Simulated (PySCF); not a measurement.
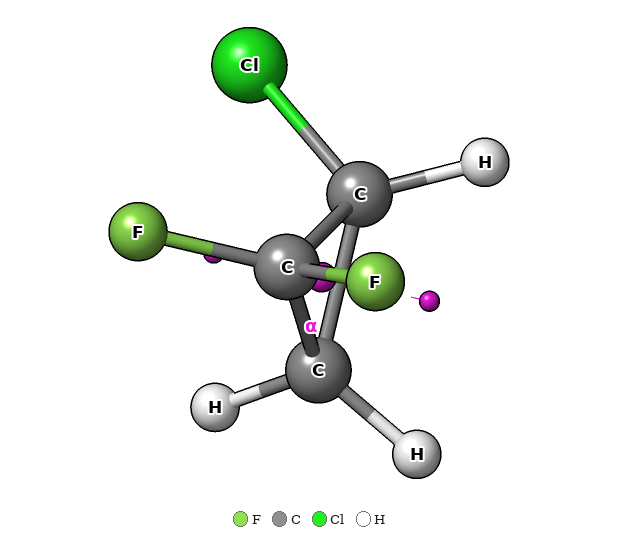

The small points mark where nucleus-independent chemical shifts (NICS) were computed: at the centre of each lettered ring and 1 Å above and below it. The computed structure is the end point of a PBE0-D3(BJ)/def2-SVP optimisation. No frequency run is at hand to confirm it as a minimum. Level of theory: GIAO PBE0/pcSseg-1 NMR shielding, non-relativistic, gas phase (PySCF 2.14.0).

Give NICS(0), NICS(1) and the out-of-plane component NICS(1)zz for each ring (means of the two sides).

```tsv
ring	members	NICS(0)	NICS(1)	NICS(1)zz
α	C3	−33.2	−6.9	−13.4
```

Values in ppm.

Time and hardware: the PBE0/pcSseg-1 NMR shielding run behind this (9 atoms in its input) took 9.9 s (wall time) on one thread (processor not recorded).
